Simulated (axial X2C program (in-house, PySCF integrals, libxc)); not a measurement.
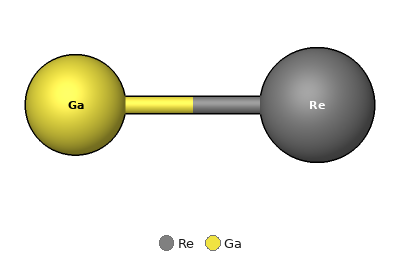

The molecule at the reference distance of 2.545 Å.

# Run report: ReGa, relativistic diatomic calculation

System: ReGa, single determinant with Ω = 3.
Method: PBE0, two-component X2C with atomic mean-field Coulomb and Gaunt terms, Re dyall-cv3z, Ga dyall-cv3z (cores contracted) (axial X2C program (in-house, PySCF integrals, libxc)).

**Results in brief**

- outcome: converged
- bond length rₑ: 2.534 Å
- ωₑ: 192.9 cm⁻¹
- energy at the minimum: −18635.92796 hartree
- depth below the fragments: 1.47 eV
- hardware: 1 CPU thread, shared host
- wall time: 15 s

**Remarks**

Caveats: 5 of the 10 points asked for were kept.

**Input**
```
{"zs": [75, 31], "q": 0, "bas": ["dyall-cv3z", "dyall-cv3z"], "levels": ["PBE0", "HF", "r2SCAN"], "cc": true, "r0": 2.55, "thr": -1.0, "nmax": 90, "npts": 10, "nst": 2, "ntry": 6}
```

The line is the task of a batch: nuclear charges, charge, bases, the levels to run, a first guess of the distance and further settings. This report covers PBE0 with spin-orbit coupling. The log is that of the reference distance 2.545 Å.

Launched within a batch (the task file carries these settings):
```bash
python <driver script> task.json out
```

**Output**
```
two-component X2C + atomic mean field  PBE0
basis functions 293  fitting functions 1517  grid points 5803
iter        total energy     max residual
   1     -18635.837919577     7.49e+00
   2     -18635.927913419     2.08e-03
   3     -18635.927905584     1.33e-03
   4     -18635.927938650     3.10e-04
   5     -18635.927936514     3.59e-04
   6     -18635.927942253     4.98e-05
   7     -18635.927942364     1.19e-05
   8     -18635.927942382     7.63e-06
   9     -18635.927942397     8.43e-06
  10     -18635.927942410     3.79e-06
  11     -18635.927942414     1.23e-06
  12     -18635.927942414     5.20e-07
converged
one-electron -26558.79295929  Coulomb 7867.12096598  exact exchange -101.41396712  xc functional -310.93984586  nuclear repulsion 483.43301194  atomic mean-field constant -15.33514807
```

**The points of the curve**

```csv
R (Å),E (hartree),"dipole (D; origin at the first atom, positive when the second is positive)",highest filled (eV),lowest empty (eV)
2.392,−18635.924852,−0.69,−5.04,−2.82
2.469,−18635.927372,−0.59,−4.87,−2.72
2.545,−18635.927942,−0.48,−4.72,−2.63
2.634,−18635.926849,−0.34,−4.56,−2.55
2.723,−18635.924467,−0.21,−4.42,−2.48
```

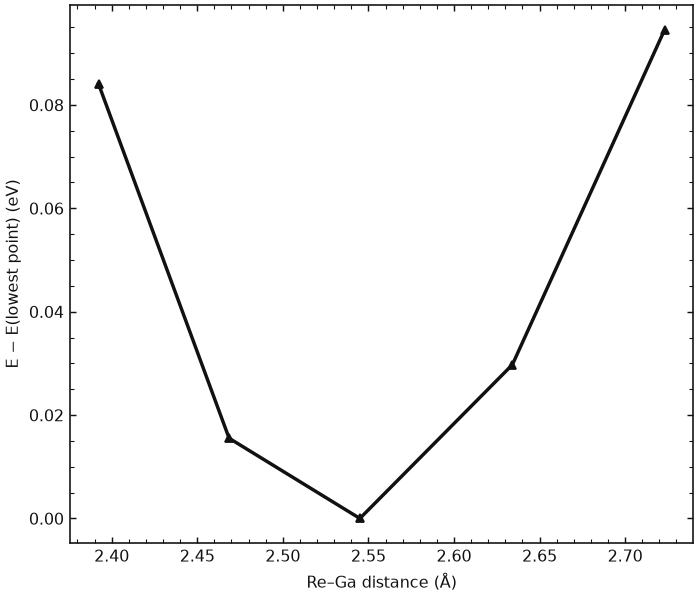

Energy at 5 bond lengths, for one set of occupations held fixed; the line joins the points. A polynomial of degree 3 through 5 points gives rₑ = 2.534 Å, ωₑ = 192.9 cm⁻¹ and Bₑ = 0.05215 cm⁻¹. The minimum lies 1.47 eV below Re + Ga, each computed as one determinant at the same level.

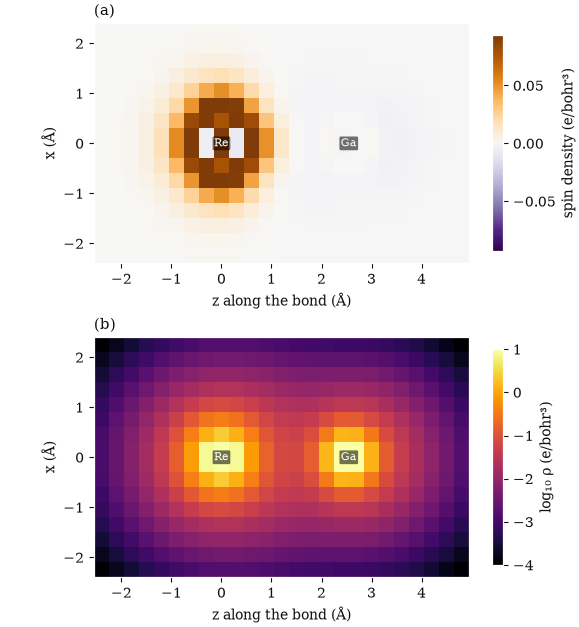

(a) spin density; (b) electron density on a logarithmic scale, in a plane that holds the axis, at 2.54 Å, on points 0.3 Å apart (one half computed, the other mirrored); the structure near the nuclei is finer than these points.

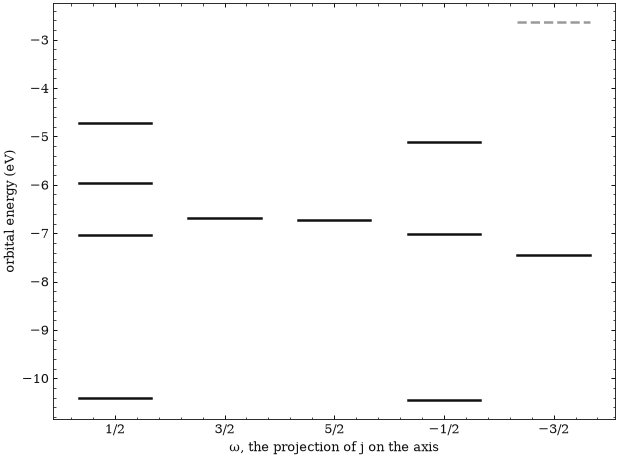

Orbital energies near the frontier at 2.54 Å, filled (solid) and empty (dashed). The highest filled spinor (1/2; 64 % Re d, 29 % Ga p) lies at −4.72 eV, the lowest empty one (−3/2; 45 % Ga p, 45 % Re d) at −2.63 eV.
